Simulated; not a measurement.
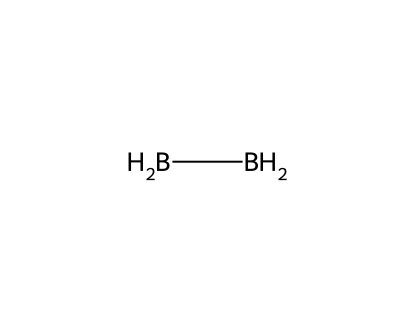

The drawing above gives the connectivity. The computed structure is the end point of a PBE0-D4/def2-TZVP optimisation. No frequency run is at hand to confirm it as a minimum.

Describe the 3D structure.

The molecule is B₂H₄. SMILES: `BB`. It has no ring. Among its groups: B–H bond. This geometry has D2d symmetry. Coordination: 2 B trigonal planar.

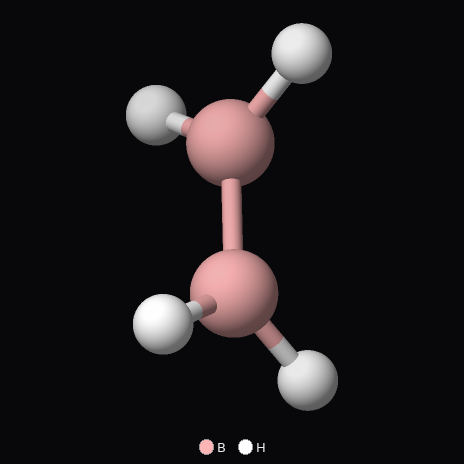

Cost: the PBE0-D4/def2-TZVP relaxation behind this (6 atoms in its input) took 3.4 s on 2 threads of Arm Neoverse V1. The host was shared, and the program was a development build.
